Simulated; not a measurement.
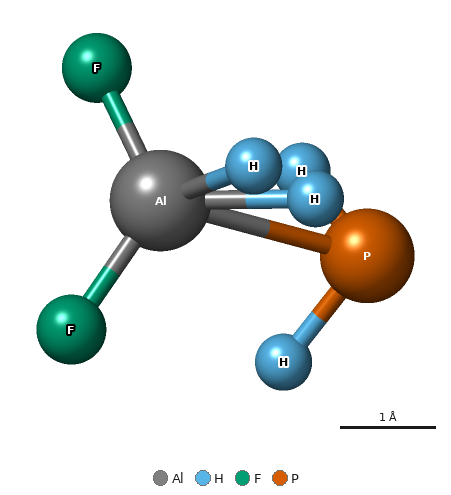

**Figure 1.** The structure as given in the input (ball-and-stick view, seen at a tilt). Sticks mark near contacts. Bond lengths as drawn: Al–F 1.67 Å, Al–H 1.72 to 1.73 Å, Al–P 2.51 Å and H–P 1.44 Å.

# AlPH$_{4}$F$_{2}$: molecular dynamics (part 1 of 3)

System: AlPH$_{4}$F$_{2}$.
Method: RKS PBE/def2-SVP.

It belongs to a series of runs on one base structure; here: dynamics from the highest image of the converged band.

## Input file
```yaml
crystal:
  periodic: [false, false, false]
  atoms:
    - { symbol: Al, position_ang: [0.075786, -0.436995, 0.084308] }
    - { symbol: H, position_ang: [-0.136791, 0.159698, 1.693728] }
    - { symbol: F, position_ang: [1.556112, 0.039735, -0.535672] }
    - { symbol: F, position_ang: [-1.330956, -0.259528, -0.806039] }
    - { symbol: P, position_ang: [0.207355, -2.695149, 1.181048] }
    - { symbol: H, position_ang: [-0.753589, -2.825783, 0.111967] }
    - { symbol: H, position_ang: [1.353577, -2.607569, 0.308087] }
    - { symbol: H, position_ang: [-0.023794, -0.952309, 1.718573] }
basis:
  gaussian: { orbitals: def2-SVP }
hamiltonian:
  xc: pbe
md:
  timestep: 0.5
  n_steps: 200
  ensemble: nve
  temperature: 100.0
  initial_velocities: maxwell_boltzmann
  seed: 5240
```

Hardware: 2 threads of Arm Neoverse V1, 24 GiB of memory available, shared host.

Launched with:
```bash
dft run input.yaml --threads 2 --pin off --max-ram 3072MiB --backend cpu --events-out ev --progress --plain --runs-dir out
```

## Output
```
Engine: dft, aarch64-unknown-linux-gnu
Functional definition: PBE
  parameter kappa = 0.804
  parameter beta = 0.06672455060314922
  exchange = pbe_x(kappa = kappa, mu = beta*pi^2/3)
  correlation = pbe_c(beta = beta)
928 factors; their error is unknown
mean field evaluation 1: about -21360.0120 eV, gradient 5.1e1 eV
mean field evaluation 2: about -21341.3078 eV, gradient 1.2e2 eV
mean field evaluation 4: about -21364.1962 eV, gradient 2.7e0 eV
mean field evaluation 8: about -21364.1764 eV, gradient 1.1e-1 eV
mean field evaluation 16: about -21364.1765 eV, gradient 6.0e-5 eV
mean field -21364.17647392 eV, -785.1190042578 hartree, gradient 6.0e-5 eV, S^2 0.000000; 0 other end points of the search recorded, 0 dependent functions left out
the calculation of the forces begins
reference -21364.17651266 eV, -785.1190056812 hartree; 25, 25 occupied and 59, 59 virtual orbitals, 928 factors
md step     0: t =     0.00 fs  T =   100.0 K  F+E_penalty+E_count = -21364.17647392 eV  E_kin = 0.077556 eV  conserved = -21364.09891792 eV  (26 SCF iters)
these checks for a lower state are left out or cut short: starts, cluster_reference, orbital_swaps, neighbouring_geometries, increment
928 factors; their error is unknown
mean field -21364.17541082 eV, -785.1189651893 hartree, gradient 1.8e-5 eV, S^2 0.000000; 0 other end points of the search recorded, 0 dependent functions left out
the calculation of the forces begins
reference -21364.17544958 eV, -785.1189666137 hartree; 25, 25 occupied and 59, 59 virtual orbitals, 928 factors
md step     1: t =     0.50 fs  T =    98.6 K  F+E_penalty+E_count = -21364.17541082 eV  E_kin = 0.076503 eV  conserved = -21364.09890798 eV  (29 SCF iters)
[... from here on the SCF iterations and repeated set-up lines of each step are left out, up to the last step ...]
md step     2: t =     1.00 fs  T =    94.8 K  F+E_penalty+E_count = -21364.17239160 eV  E_kin = 0.073513 eV  conserved = -21364.09887825 eV  (29 SCF iters)
md step     3: t =     1.50 fs  T =    89.0 K  F+E_penalty+E_count = -21364.16788860 eV  E_kin = 0.069056 eV  conserved = -21364.09883263 eV  (29 SCF iters)
md step     4: t =     2.00 fs  T =    82.3 K  F+E_penalty+E_count = -21364.16262076 eV  E_kin = 0.063842 eV  conserved = -21364.09877872 eV  (28 SCF iters)
md step     5: t =     2.50 fs  T =    75.7 K  F+E_penalty+E_count = -21364.15743909 eV  E_kin = 0.058714 eV  conserved = -21364.09872528 eV  (29 SCF iters)
md step     6: t =     3.00 fs  T =    70.3 K  F+E_penalty+E_count = -21364.15318641 eV  E_kin = 0.054505 eV  conserved = -21364.09868127 eV  (23 SCF iters)
md step     7: t =     3.50 fs  T =    66.9 K  F+E_penalty+E_count = -21364.15055725 eV  E_kin = 0.051904 eV  conserved = -21364.09865351 eV  (23 SCF iters)
md step     8: t =     4.00 fs  T =    66.2 K  F+E_penalty+E_count = -21364.14999145 eV  E_kin = 0.051346 eV  conserved = -21364.09864508 eV  (23 SCF iters)
md step     9: t =     4.50 fs  T =    68.3 K  F+E_penalty+E_count = -21364.15162568 eV  E_kin = 0.052971 eV  conserved = -21364.09865471 eV  (24 SCF iters)
md step    10: t =     5.00 fs  T =    73.0 K  F+E_penalty+E_count = -21364.15531251 eV  E_kin = 0.056635 eV  conserved = -21364.09867743 eV  (28 SCF iters)
md step    11: t =     5.50 fs  T =    79.9 K  F+E_penalty+E_count = -21364.16069737 eV  E_kin = 0.061991 eV  conserved = -21364.09870610 eV  (28 SCF iters)
md step    12: t =     6.00 fs  T =    88.4 K  F+E_penalty+E_count = -21364.16732995 eV  E_kin = 0.068597 eV  conserved = -21364.09873344 eV  (28 SCF iters)
md step    13: t =     6.50 fs  T =    98.0 K  F+E_penalty+E_count = -21364.17477947 eV  E_kin = 0.076026 eV  conserved = -21364.09875371 eV  (28 SCF iters)
md step    14: t =     7.00 fs  T =   108.3 K  F+E_penalty+E_count = -21364.18272725 eV  E_kin = 0.083963 eV  conserved = -21364.09876385 eV  (28 SCF iters)
md step    15: t =     7.50 fs  T =   119.0 K  F+E_penalty+E_count = -21364.19101913 eV  E_kin = 0.092255 eV  conserved = -21364.09876375 eV  (28 SCF iters)
md step    16: t =     8.00 fs  T =   130.1 K  F+E_penalty+E_count = -21364.19967227 eV  E_kin = 0.100916 eV  conserved = -21364.09875585 eV  (28 SCF iters)
md step    17: t =     8.50 fs  T =   142.0 K  F+E_penalty+E_count = -21364.20884144 eV  E_kin = 0.110097 eV  conserved = -21364.09874492 eV  (28 SCF iters)
md step    18: t =     9.00 fs  T =   154.7 K  F+E_penalty+E_count = -21364.21875404 eV  E_kin = 0.120018 eV  conserved = -21364.09873630 eV  (28 SCF iters)
md step    19: t =     9.50 fs  T =   168.8 K  F+E_penalty+E_count = -21364.22963221 eV  E_kin = 0.130897 eV  conserved = -21364.09873564 eV  (27 SCF iters)
md step    20: t =    10.00 fs  T =   184.2 K  F+E_penalty+E_count = -21364.24161799 eV  E_kin = 0.142872 eV  conserved = -21364.09874624 eV  (27 SCF iters)
md step    21: t =    10.50 fs  T =   201.1 K  F+E_penalty+E_count = -21364.25473049 eV  E_kin = 0.155963 eV  conserved = -21364.09876739 eV  (27 SCF iters)
md step    22: t =    11.00 fs  T =   219.3 K  F+E_penalty+E_count = -21364.26888548 eV  E_kin = 0.170094 eV  conserved = -21364.09879192 eV  (27 SCF iters)
md step    23: t =    11.50 fs  T =   238.8 K  F+E_penalty+E_count = -21364.28401165 eV  E_kin = 0.185207 eV  conserved = -21364.09880462 eV  (28 SCF iters)
md step    24: t =    12.00 fs  T =   259.8 K  F+E_penalty+E_count = -21364.30027717 eV  E_kin = 0.201492 eV  conserved = -21364.09878471 eV  (28 SCF iters)
md step    25: t =    12.50 fs  T =   283.2 K  F+E_penalty+E_count = -21364.31837609 eV  E_kin = 0.219659 eV  conserved = -21364.09871709 eV  (27 SCF iters)
md step    26: t =    13.00 fs  T =   310.9 K  F+E_penalty+E_count = -21364.33970787 eV  E_kin = 0.241099 eV  conserved = -21364.09860920 eV  (28 SCF iters)
md step    27: t =    13.50 fs  T =   345.2 K  F+E_penalty+E_count = -21364.36619941 eV  E_kin = 0.267695 eV  conserved = -21364.09850399 eV  (28 SCF iters)
md step    28: t =    14.00 fs  T =   388.3 K  F+E_penalty+E_count = -21364.39960864 eV  E_kin = 0.301140 eV  conserved = -21364.09846869 eV  (28 SCF iters)
md step    29: t =    14.50 fs  T =   440.9 K  F+E_penalty+E_count = -21364.44051568 eV  E_kin = 0.341964 eV  conserved = -21364.09855175 eV  (28 SCF iters)
md step    30: t =    15.00 fs  T =   501.4 K  F+E_penalty+E_count = -21364.48763151 eV  E_kin = 0.388892 eV  conserved = -21364.09873958 eV  (28 SCF iters)
md step    31: t =    15.50 fs  T =   566.1 K  F+E_penalty+E_count = -21364.53803453 eV  E_kin = 0.439078 eV  conserved = -21364.09895650 eV  (28 SCF iters)
md step    32: t =    16.00 fs  T =   630.8 K  F+E_penalty+E_count = -21364.58832643 eV  E_kin = 0.489215 eV  conserved = -21364.09911185 eV  (28 SCF iters)
md step    33: t =    16.50 fs  T =   692.2 K  F+E_penalty+E_count = -21364.63602037 eV  E_kin = 0.536868 eV  conserved = -21364.09915250 eV  (28 SCF iters)
md step    34: t =    17.00 fs  T =   749.5 K  F+E_penalty+E_count = -21364.68038296 eV  E_kin = 0.581301 eV  conserved = -21364.09908218 eV  (28 SCF iters)
md step    35: t =    17.50 fs  T =   803.9 K  F+E_penalty+E_count = -21364.72241698 eV  E_kin = 0.623470 eV  conserved = -21364.09894732 eV  (28 SCF iters)
md step    36: t =    18.00 fs  T =   857.9 K  F+E_penalty+E_count = -21364.76416947 eV  E_kin = 0.665358 eV  conserved = -21364.09881148 eV  (28 SCF iters)
md step    37: t =    18.50 fs  T =   914.2 K  F+E_penalty+E_count = -21364.80774187 eV  E_kin = 0.709005 eV  conserved = -21364.09873685 eV  (28 SCF iters)
md step    38: t =    19.00 fs  T =   974.2 K  F+E_penalty+E_count = -21364.85431260 eV  E_kin = 0.755541 eV  conserved = -21364.09877202 eV  (28 SCF iters)
md step    39: t =    19.50 fs  T =  1037.2 K  F+E_penalty+E_count = -21364.90338039 eV  E_kin = 0.804439 eV  conserved = -21364.09894145 eV  (26 SCF iters)
md step    40: t =    20.00 fs  T =  1100.1 K  F+E_penalty+E_count = -21364.95241412 eV  E_kin = 0.853185 eV  conserved = -21364.09922896 eV  (28 SCF iters)
md step    41: t =    20.50 fs  T =  1157.4 K  F+E_penalty+E_count = -21364.99717038 eV  E_kin = 0.897614 eV  conserved = -21364.09955630 eV  (28 SCF iters)
md step    42: t =    21.00 fs  T =  1203.3 K  F+E_penalty+E_count = -21365.03297705 eV  E_kin = 0.933200 eV  conserved = -21364.09977721 eV  (28 SCF iters)
md step    43: t =    21.50 fs  T =  1234.3 K  F+E_penalty+E_count = -21365.05698880 eV  E_kin = 0.957260 eV  conserved = -21364.09972922 eV  (27 SCF iters)
md step    44: t =    22.00 fs  T =  1252.2 K  F+E_penalty+E_count = -21365.07051583 eV  E_kin = 0.971146 eV  conserved = -21364.09936995 eV  (27 SCF iters)
md step    45: t =    22.50 fs  T =  1264.2 K  F+E_penalty+E_count = -21365.07939738 eV  E_kin = 0.980492 eV  conserved = -21364.09890506 eV  (27 SCF iters)
md step    46: t =    23.00 fs  T =  1279.2 K  F+E_penalty+E_count = -21365.09076125 eV  E_kin = 0.992069 eV  conserved = -21364.09869214 eV  (27 SCF iters)
md step    47: t =    23.50 fs  T =  1300.8 K  F+E_penalty+E_count = -21365.10778303 eV  E_kin = 1.008881 eV  conserved = -21364.09890232 eV  (28 SCF iters)
md step    48: t =    24.00 fs  T =  1325.4 K  F+E_penalty+E_count = -21365.12725201 eV  E_kin = 1.027922 eV  conserved = -21364.09933022 eV  (27 SCF iters)
md step    49: t =    24.50 fs  T =  1344.8 K  F+E_penalty+E_count = -21365.14255547 eV  E_kin = 1.042936 eV  conserved = -21364.09961941 eV  (28 SCF iters)
md step    50: t =    25.00 fs  T =  1353.1 K  F+E_penalty+E_count = -21365.14896829 eV  E_kin = 1.049379 eV  conserved = -21364.09958950 eV  (28 SCF iters)
md step    51: t =    25.50 fs  T =  1350.3 K  F+E_penalty+E_count = -21365.14653811 eV  E_kin = 1.047231 eV  conserved = -21364.09930663 eV  (28 SCF iters)
md step    52: t =    26.00 fs  T =  1341.4 K  F+E_penalty+E_count = -21365.13930438 eV  E_kin = 1.040356 eV  conserved = -21364.09894872 eV  (27 SCF iters)
md step    53: t =    26.50 fs  T =  1333.2 K  F+E_penalty+E_count = -21365.13264193 eV  E_kin = 1.033965 eV  conserved = -21364.09867719 eV  (27 SCF iters)
md step    54: t =    27.00 fs  T =  1330.8 K  F+E_penalty+E_count = -21365.13069504 eV  E_kin = 1.032107 eV  conserved = -21364.09858812 eV  (28 SCF iters)
md step    55: t =    27.50 fs  T =  1335.9 K  F+E_penalty+E_count = -21365.13478219 eV  E_kin = 1.036072 eV  conserved = -21364.09871064 eV  (28 SCF iters)
md step    56: t =    28.00 fs  T =  1346.0 K  F+E_penalty+E_count = -21365.14290600 eV  E_kin = 1.043897 eV  conserved = -21364.09900898 eV  (28 SCF iters)
md step    57: t =    28.50 fs  T =  1355.2 K  F+E_penalty+E_count = -21365.15037817 eV  E_kin = 1.051006 eV  conserved = -21364.09937184 eV  (28 SCF iters)
md step    58: t =    29.00 fs  T =  1356.5 K  F+E_penalty+E_count = -21365.15166915 eV  E_kin = 1.052056 eV  conserved = -21364.09961284 eV  (27 SCF iters)
md step    59: t =    29.50 fs  T =  1345.9 K  F+E_penalty+E_count = -21365.14334727 eV  E_kin = 1.043812 eV  conserved = -21364.09953569 eV  (27 SCF iters)
md step    60: t =    30.00 fs  T =  1325.3 K  F+E_penalty+E_count = -21365.12696106 eV  E_kin = 1.027864 eV  conserved = -21364.09909694 eV  (27 SCF iters)
md step    61: t =    30.50 fs  T =  1303.4 K  F+E_penalty+E_count = -21365.10941213 eV  E_kin = 1.010858 eV  conserved = -21364.09855453 eV  (28 SCF iters)
md step    62: t =    31.00 fs  T =  1290.1 K  F+E_penalty+E_count = -21365.09891651 eV  E_kin = 1.000583 eV  conserved = -21364.09833306 eV  (28 SCF iters)
md step    63: t =    31.50 fs  T =  1289.6 K  F+E_penalty+E_count = -21365.09877479 eV  E_kin = 1.000167 eV  conserved = -21364.09860823 eV  (28 SCF iters)
md step    64: t =    32.00 fs  T =  1296.8 K  F+E_penalty+E_count = -21365.10485589 eV  E_kin = 1.005746 eV  conserved = -21364.09910971 eV  (27 SCF iters)
md step    65: t =    32.50 fs  T =  1302.4 K  F+E_penalty+E_count = -21365.10948461 eV  E_kin = 1.010054 eV  conserved = -21364.09943029 eV  (28 SCF iters)
md step    66: t =    33.00 fs  T =  1299.8 K  F+E_penalty+E_count = -21365.10748504 eV  E_kin = 1.008087 eV  conserved = -21364.09939812 eV  (27 SCF iters)
md step    67: t =    33.50 fs  T =  1289.2 K  F+E_penalty+E_count = -21365.09898540 eV  E_kin = 0.999870 eV  conserved = -21364.09911510 eV  (27 SCF iters)
md step    68: t =    34.00 fs  T =  1275.6 K  F+E_penalty+E_count = -21365.08811398 eV  E_kin = 0.989331 eV  conserved = -21364.09878264 eV  (28 SCF iters)
md step    69: t =    34.50 fs  T =  1265.4 K  F+E_penalty+E_count = -21365.07996124 eV  E_kin = 0.981398 eV  conserved = -21364.09856342 eV  (28 SCF iters)
md step    70: t =    35.00 fs  T =  1262.8 K  F+E_penalty+E_count = -21365.07795621 eV  E_kin = 0.979414 eV  conserved = -21364.09854218 eV  (27 SCF iters)
md step    71: t =    35.50 fs  T =  1268.4 K  F+E_penalty+E_count = -21365.08243635 eV  E_kin = 0.983705 eV  conserved = -21364.09873088 eV  (28 SCF iters)
md step    72: t =    36.00 fs  T =  1278.3 K  F+E_penalty+E_count = -21365.09043824 eV  E_kin = 0.991367 eV  conserved = -21364.09907124 eV  (27 SCF iters)
md step    73: t =    36.50 fs  T =  1285.9 K  F+E_penalty+E_count = -21365.09668990 eV  E_kin = 0.997264 eV  conserved = -21364.09942541 eV  (28 SCF iters)
md step    74: t =    37.00 fs  T =  1284.6 K  F+E_penalty+E_count = -21365.09587743 eV  E_kin = 0.996290 eV  conserved = -21364.09958781 eV  (28 SCF iters)
md step    75: t =    37.50 fs  T =  1271.9 K  F+E_penalty+E_count = -21365.08583649 eV  E_kin = 0.986453 eV  conserved = -21364.09938331 eV  (26 SCF iters)
md step    76: t =    38.00 fs  T =  1252.2 K  F+E_penalty+E_count = -21365.07004343 eV  E_kin = 0.971187 eV  conserved = -21364.09885604 eV  (27 SCF iters)
md step    77: t =    38.50 fs  T =  1235.6 K  F+E_penalty+E_count = -21365.05666054 eV  E_kin = 0.958296 eV  conserved = -21364.09836449 eV  (27 SCF iters)
md step    78: t =    39.00 fs  T =  1231.1 K  F+E_penalty+E_count = -21365.05308480 eV  E_kin = 0.954763 eV  conserved = -21364.09832161 eV  (25 SCF iters)
md step    79: t =    39.50 fs  T =  1239.4 K  F+E_penalty+E_count = -21365.05996962 eV  E_kin = 0.961215 eV  conserved = -21364.09875433 eV  (26 SCF iters)
md step    80: t =    40.00 fs  T =  1252.7 K  F+E_penalty+E_count = -21365.07084120 eV  E_kin = 0.971567 eV  conserved = -21364.09927403 eV  (26 SCF iters)
md step    81: t =    40.50 fs  T =  1261.3 K  F+E_penalty+E_count = -21365.07771103 eV  E_kin = 0.978209 eV  conserved = -21364.09950165 eV  (27 SCF iters)
md step    82: t =    41.00 fs  T =  1260.3 K  F+E_penalty+E_count = -21365.07679506 eV  E_kin = 0.977431 eV  conserved = -21364.09936451 eV  (27 SCF iters)
md step    83: t =    41.50 fs  T =  1251.8 K  F+E_penalty+E_count = -21365.06988145 eV  E_kin = 0.970853 eV  conserved = -21364.09902839 eV  (27 SCF iters)
md step    84: t =    42.00 fs  T =  1242.1 K  F+E_penalty+E_count = -21365.06200537 eV  E_kin = 0.963302 eV  conserved = -21364.09870294 eV  (27 SCF iters)
md step    85: t =    42.50 fs  T =  1237.4 K  F+E_penalty+E_count = -21365.05820897 eV  E_kin = 0.959676 eV  conserved = -21364.09853269 eV  (27 SCF iters)
md step    86: t =    43.00 fs  T =  1241.2 K  F+E_penalty+E_count = -21365.06117588 eV  E_kin = 0.962598 eV  conserved = -21364.09857833 eV  (28 SCF iters)
md step    87: t =    43.50 fs  T =  1252.5 K  F+E_penalty+E_count = -21365.07019346 eV  E_kin = 0.971368 eV  conserved = -21364.09882580 eV  (26 SCF iters)
md step    88: t =    44.00 fs  T =  1266.4 K  F+E_penalty+E_count = -21365.08138888 eV  E_kin = 0.982204 eV  conserved = -21364.09918455 eV  (26 SCF iters)
md step    89: t =    44.50 fs  T =  1276.2 K  F+E_penalty+E_count = -21365.08925000 eV  E_kin = 0.989768 eV  conserved = -21364.09948196 eV  (26 SCF iters)
md step    90: t =    45.00 fs  T =  1276.4 K  F+E_penalty+E_count = -21365.08940212 eV  E_kin = 0.989898 eV  conserved = -21364.09950421 eV  (27 SCF iters)
md step    91: t =    45.50 fs  T =  1267.1 K  F+E_penalty+E_count = -21365.08184164 eV  E_kin = 0.982702 eV  conserved = -21364.09913973 eV  (27 SCF iters)
md step    92: t =    46.00 fs  T =  1255.6 K  F+E_penalty+E_count = -21365.07237524 eV  E_kin = 0.973806 eV  conserved = -21364.09856917 eV  (27 SCF iters)
md step    93: t =    46.50 fs  T =  1252.6 K  F+E_penalty+E_count = -21365.06966660 eV  E_kin = 0.971432 eV  conserved = -21364.09823487 eV  (26 SCF iters)
md step    94: t =    47.00 fs  T =  1263.9 K  F+E_penalty+E_count = -21365.07868796 eV  E_kin = 0.980247 eV  conserved = -21364.09844089 eV  (25 SCF iters)
md step    95: t =    47.50 fs  T =  1286.0 K  F+E_penalty+E_count = -21365.09636432 eV  E_kin = 0.997356 eV  conserved = -21364.09900809 eV  (26 SCF iters)
md step    96: t =    48.00 fs  T =  1308.3 K  F+E_penalty+E_count = -21365.11413262 eV  E_kin = 1.014651 eV  conserved = -21364.09948189 eV  (27 SCF iters)
md step    97: t =    48.50 fs  T =  1321.6 K  F+E_penalty+E_count = -21365.12459226 eV  E_kin = 1.025009 eV  conserved = -21364.09958325 eV  (26 SCF iters)
md step    98: t =    49.00 fs  T =  1323.6 K  F+E_penalty+E_count = -21365.12585088 eV  E_kin = 1.026496 eV  conserved = -21364.09935519 eV  (28 SCF iters)
md step    99: t =    49.50 fs  T =  1318.0 K  F+E_penalty+E_count = -21365.12116172 eV  E_kin = 1.022160 eV  conserved = -21364.09900204 eV  (27 SCF iters)
md step   100: t =    50.00 fs  T =  1311.6 K  F+E_penalty+E_count = -21365.11590917 eV  E_kin = 1.017192 eV  conserved = -21364.09871689 eV  (28 SCF iters)
md step   101: t =    50.50 fs  T =  1309.9 K  F+E_penalty+E_count = -21365.11454809 eV  E_kin = 1.015933 eV  conserved = -21364.09861477 eV  (28 SCF iters)
md step   102: t =    51.00 fs  T =  1315.1 K  F+E_penalty+E_count = -21365.11868959 eV  E_kin = 1.019958 eV  conserved = -21364.09873142 eV  (28 SCF iters)
md step   103: t =    51.50 fs  T =  1324.8 K  F+E_penalty+E_count = -21365.12649346 eV  E_kin = 1.027465 eV  conserved = -21364.09902828 eV  (27 SCF iters)
md step   104: t =    52.00 fs  T =  1333.2 K  F+E_penalty+E_count = -21365.13333536 eV  E_kin = 1.033952 eV  conserved = -21364.09938363 eV  (27 SCF iters)
md step   105: t =    52.50 fs  T =  1333.5 K  F+E_penalty+E_count = -21365.13382651 eV  E_kin = 1.034230 eV  conserved = -21364.09959674 eV  (27 SCF iters)
md step   106: t =    53.00 fs  T =  1322.3 K  F+E_penalty+E_count = -21365.12496487 eV  E_kin = 1.025496 eV  conserved = -21364.09946933 eV  (27 SCF iters)
```

The PBE/def2-SVP dynamics run behind this (8 atoms in its input) needed 3.8 min of wall time on 2 threads of Arm Neoverse V1. The machine was shared, so the time is rough. The program was a development build.
